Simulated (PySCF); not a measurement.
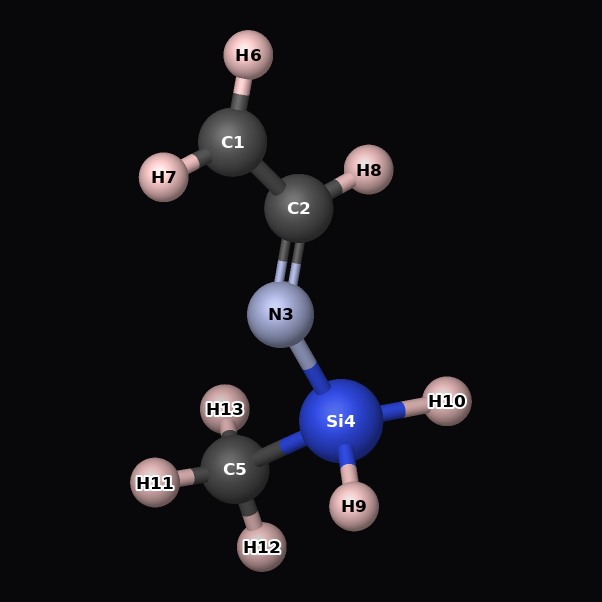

State: neutral, doublet. The computed structure is the end point of a GFN2-xTB optimisation. No frequency run is at hand to confirm it as a minimum. Level of theory: UKS B3LYP, pcH-1 on C H N Si, non-relativistic (PySCF 2.14.0). Fermi-contact and spin-dipolar terms alone, no spin-orbit part.

> Which nucleus has the largest dipolar (anisotropic) hyperfine coupling?

13C at C1: principal values −55.6, −54.1, 109.7 MHz.

List the isotropic and dipolar parts for the nuclei with the largest dipolar parts, one of each equivalent set.

```json
{"atom": "C1", "isotope": "13C", "a_iso (MHz)": "55.7", "dipolar part (MHz)": "−55.6, −54.1, 109.7"}
{"atom": "N3", "isotope": "14N", "a_iso (MHz)": "17.3", "dipolar part (MHz)": "−22.6, −21.7, 44.3"}
{"atom": "H6", "isotope": "1H", "a_iso (MHz)": "−44.6", "dipolar part (MHz)": "−26.9, −1.1, 28.1"}
{"atom": "H7", "isotope": "1H", "a_iso (MHz)": "−43.7", "dipolar part (MHz)": "−23.6, −2.3, 25.9"}
{"atom": "C2", "isotope": "13C", "a_iso (MHz)": "−45.5", "dipolar part (MHz)": "−25.7, 9.4, 16.3"}
{"atom": "C5", "isotope": "13C", "a_iso (MHz)": "24.6", "dipolar part (MHz)": "−3.2, −3.0, 6.2"}
{"atom": "H8", "isotope": "1H", "a_iso (MHz)": "7.6", "dipolar part (MHz)": "−5.4, −0.4, 5.8"}
{"atom": "H9", "isotope": "1H", "a_iso (MHz)": "43.6", "dipolar part (MHz)": "−2.7, −1.3, 4.0"}
```

The geometry is semi-empirical. Around Si such bond lengths and angles can be off by a tenth of an ångström or more and by several degrees, and values that hang on the shape move with them.

The PySCF run behind this (13 atoms in its input) took 35 s on one thread of Arm Neoverse V1, with a peak memory of 0.79 GiB. The host was shared with other jobs, which can slow a run.
